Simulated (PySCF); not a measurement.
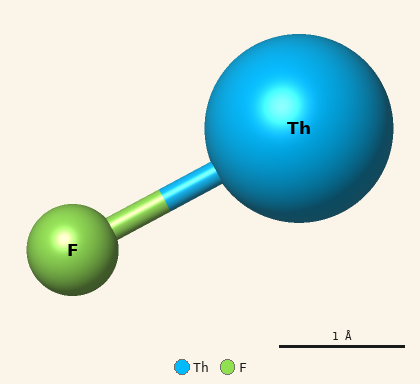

A diatomic species, drawn at its CCSD/ANO-RCC-VDZP (ROHF) bond length. The species is neutral and a spin doublet. Singly occupied orbitals: δ↑. Program: PySCF 2.14.0; spin-free X2C-1e, Gaussian nucleus.

Give the equilibrium distance, the harmonic wavenumber and the dissociation energy to ground-configuration atoms with BLYP/ANO-RCC-VDZP (UKS); CCSD/ANO-RCC-VDZP (ROHF); LC-wPBE/ANO-RCC-VDZP (UKS); MP2/ANO-RCC-VDZP (ROHF); PBE/ANO-RCC-VDZP (UKS); PBE0/ANO-RCC-VDZP (UKS).

The species is ThF.

```csv
level,r_e (Å),ω_e (cm⁻¹),D_e (eV)
BLYP/ANO-RCC-VDZP (UKS),2.069,579,7.05
CCSD/ANO-RCC-VDZP (ROHF),2.057,588,6.72
LC-wPBE/ANO-RCC-VDZP (UKS),2.048,597,7.07
MP2/ANO-RCC-VDZP (ROHF),2.048,598,7.15
PBE/ANO-RCC-VDZP (UKS),2.050,594,7.16
PBE0/ANO-RCC-VDZP (UKS),2.042,601,6.78
```
